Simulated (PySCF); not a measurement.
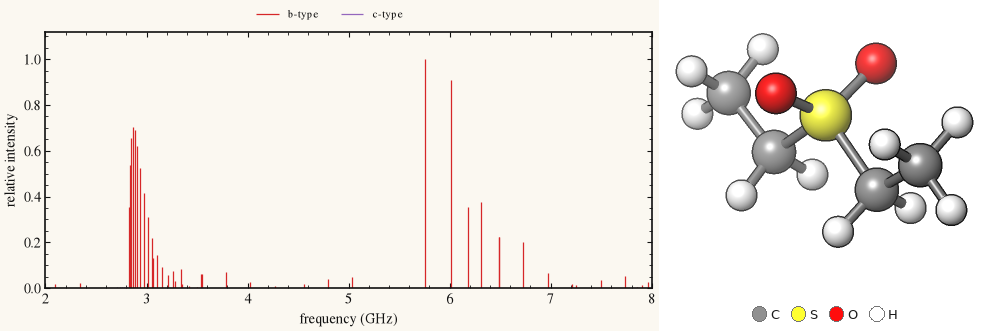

C₄H₁₀O₂S, SMILES CCS(=O)(=O)CC. Simulated rotational absorption lines between 2 and 8 GHz at 3 K: rigid rotor with the equilibrium constants and dipole of one optimised conformer (PBE0-D3(BJ)/def2-SVP, PySCF 2.14.0), commonest isotopes; no centrifugal distortion, hyperfine structure, internal rotation or nuclear-spin weights; lines within 1 MHz of each other are summed. Lines of different type are drawn apart.

### What are the rotational constants, and what kind of rotor is it?

Rotational constants A, B, C = 4.291, 1.475, 1.466 GHz; Ray's κ = −0.99, a near-prolate asymmetric top.

### Assign the strongest lines, as J(Ka,Kc).

| GHz | upper | lower | type | relative intensity |
| --- | --- | --- | --- | --- |
| 5.76 | 1(1,1) | 0(0,0) | b | 1.00 |
| 6.02 | 3(0,3) | 2(1,2) | b | 0.91 |
| 2.86 | 4(1,3) | 4(0,4) | b | 0.71 |
| 2.88 | 5(1,4) | 5(0,5) | b | 0.69 |
| 2.85 | 3(1,2) | 3(0,3) | b | 0.66 |
| 2.91 | 6(1,5) | 6(0,6) | b | 0.62 |
| 2.83 | 2(1,1) | 2(0,2) | b | 0.54 |
| 2.94 | 7(1,6) | 7(0,7) | b | 0.52 |

Note: coarse grid, loose stop and no frequency check, small forces are noise and the end may be a saddle.

Time and hardware: the PBE0-D3(BJ)/def2-SVP geometry optimisation behind this (17 atoms in its input) took 66 s (wall time) on one thread of Intel Xeon Platinum 8488C, with a peak memory of 0.62 GiB. The host was shared with other jobs, which can slow a run.
